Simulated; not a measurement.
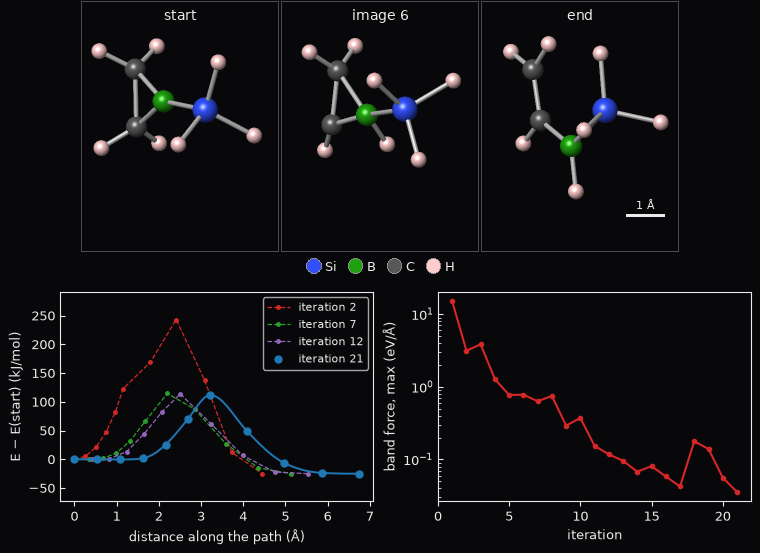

A nudged-elastic-band calculation for C2H7BSi. Images are numbered from 0 (start) to 10 (end). The plot follows the band through its iterations. A ball-and-stick model, seen from a free direction.

Method: RKS PBE/6-31G*. Settings: 9 movable images; climbing image; force threshold 0.05 eV/Å; iteration limit 49; spring constant 0.1 eV/Å²; starting path through a guess of the saddle point.

**How did the profile develop, and is the result final?**

The run is converged, with reservations. The band converged in 21 iterations. The largest component of the band force went from 15 to 0.036 eV/Å. The climbing image converged on the top of the path. Its curvatures weren't checked. The spring constant is far from the usual few eV/Å², which spoils the spacing or the steps. The first iteration put the highest image at 623.8 kJ/mol. The highest point, image 6, lies 111.8 kJ/mol above the start and 136.8 kJ/mol above the end; the end is at −25.0 kJ/mol relative to the start.

The run took 8.5 min on 1 thread of Arm Neoverse V1 (shared host), peak memory 0.15 GiB.
